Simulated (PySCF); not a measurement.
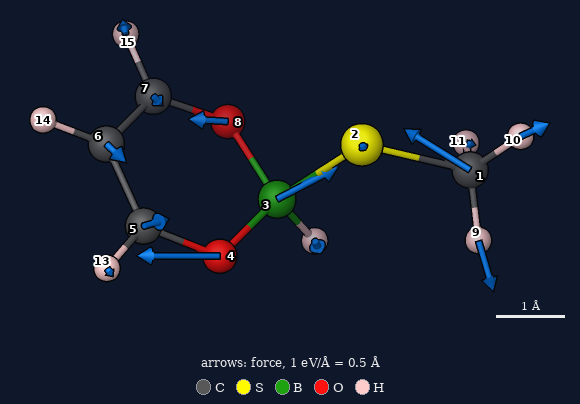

Starting geometry of C4H7BO2S with the computed forces as blue arrows. The picture is a ball-and-stick view, seen at a tilt.

The start comes from GFN2-xTB. Its atoms were then displaced at random by about 0.01 Å.

These are results of PySCF, PBE0-D3(BJ)/def2-SVP geometry optimisation, gas phase, not measurements. 

**Is this structure relaxed? If not, where do the atoms go?**

It isn't relaxed: the largest force vector, on an O atom, is 2.68 eV/Å. The final displacements have little in common with the starting forces (cosine between the two patterns 0.07). After 20 geometry steps the energy has fallen by 0.275 eV. The largest move after the best rigid fit is that of an H atom, 0.54 Å. Largest moves by element: H 0.54 Å, S 0.38 Å, B 0.23 Å, O 0.20 Å, C 0.19 Å. Near-neighbour distances that change, for instance: B–O 1.456 → 1.516 Å, B–S 1.933 → 1.879 Å, C–H 1.055 → 1.099 Å, B–O 1.505 → 1.541 Å. Bond angles that change, for instance: O–B–O 113.4° → 106.6°, S–B–O 104.9° → 110.2°, S–C–H 106.5° → 111.6°. Among other motions, torsion angles change about B–S by about 25°. Cost: 7.9 min on 1 thread of Intel(R) Xeon(R) Processor @ 2.50GHz, on a shared host.
